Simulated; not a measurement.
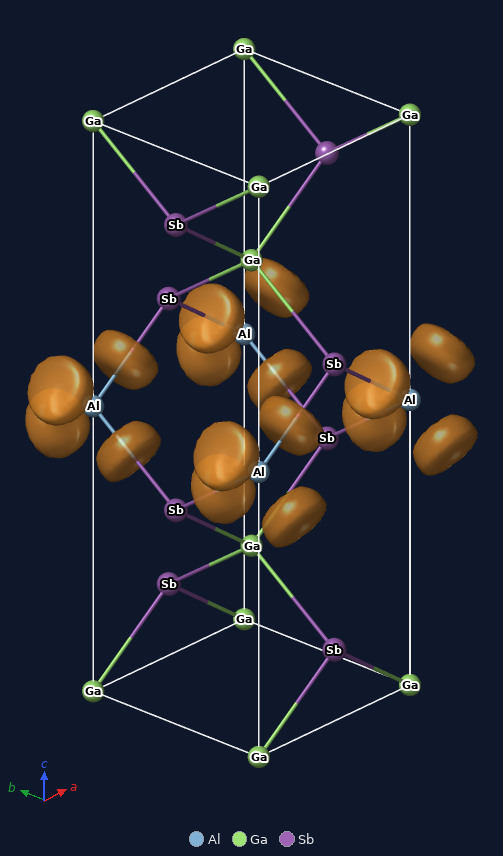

AlGa3Sb4. Isosurface of the ELF at 0.75 (orange), seen at an oblique angle. Only the valence region is drawn (cores and ρ < 0.01 e/Å³ removed). Sticks mark near contacts.

Space group P-4m2; a structure generated by program, which may or may not match a known phase; computed pressure about −3 GPa in this cell.

The calculation used DFT LDA, scalar-relativistic, plane waves, PAW.

In a PAW calculation such maps are meaningful between the atoms, not at the nuclei.

Input

```
crystal:
  lattice:
    - [4.3982797, 0.0, 0.0]
    - [0.0, 4.3982797, 0.0]
    - [0.0, 0.0, 12.4213562]
  atoms:
    - { symbol: Al, position: [0.0, 0.0, 0.5] }
    - { symbol: Ga, position: [0.0, 0.0, 0.0] }
    - { symbol: Ga, position: [0.5, 0.5, 0.249565] }
    - { symbol: Ga, position: [0.5, 0.5, 0.750435] }
    - { symbol: Sb, position: [0.5, 0.0, 0.124807] }
    - { symbol: Sb, position: [0.0, 0.5, 0.374794] }
    - { symbol: Sb, position: [0.5, 0.0, 0.625206] }
    - { symbol: Sb, position: [0.0, 0.5, 0.875193] }
basis:
  ecutwfc: 420
kpoints:
  mp_grid: { grid: [8, 8, 4] }
  band_path:
    path:
      - [[0.0, 0.0, 0.0], [0.0, 0.5, 0.0], [0.5, 0.5, 0.0], [0.0, 0.0, 0.0], [0.0, 0.0, 0.5], [0.0, 0.5, 0.5], [0.5, 0.5, 0.5], [0.0, 0.0, 0.5]]
      - [[0.0, 0.5, 0.0], [0.0, 0.5, 0.5]]
      - [[0.5, 0.5, 0.0], [0.5, 0.5, 0.5]]
    npoints: 14
hamiltonian:
  xc: lda
scf:
  occupations: { method: gaussian, width: 0.1 }
  n_extra_bands: 20
output:
  forces: true
  stress: true
  eigenvalues: true
  populations: true
  dos: { projected: true, de: 0.02, nscf_kmesh: { grid: [10, 10, 5] } }
  bader: true
  write_density: true
  write_potential: true
  elf: true
  volumetric_format: npy
```

Command:

```sh
dft run input.yaml --threads 4 --pin off --max-ram 8192MiB --backend cpu --events-out ev --progress --plain --runs-dir out
```

Below, planes, directions and counts refer to the conventional cell (a = 4.40 Å, b = 4.40 Å, c = 12.42 Å, α = 90.00°, β = 90.00°, γ = 90.00°).

**What do the ELF domains correspond to?**

The surface consists of four regions between bonded Al–Sb atoms, counted in one cell of 8 atoms. Any copies at cell faces, edges or corners count once.

Values along some short contacts:
Ga–Sb (2.69 Å): the ELF peaks at about 0.70 between the atoms. Al–Sb (2.69 Å): the ELF peaks at about 0.90 between the atoms.

The LDA single point behind this (8 atoms in its input) took 64 s (wall time) on 4 threads of Intel Xeon 6975P-C (Granite Rapids), with a peak memory of 1.7 GiB. The host was shared with other jobs. The program was a development build.
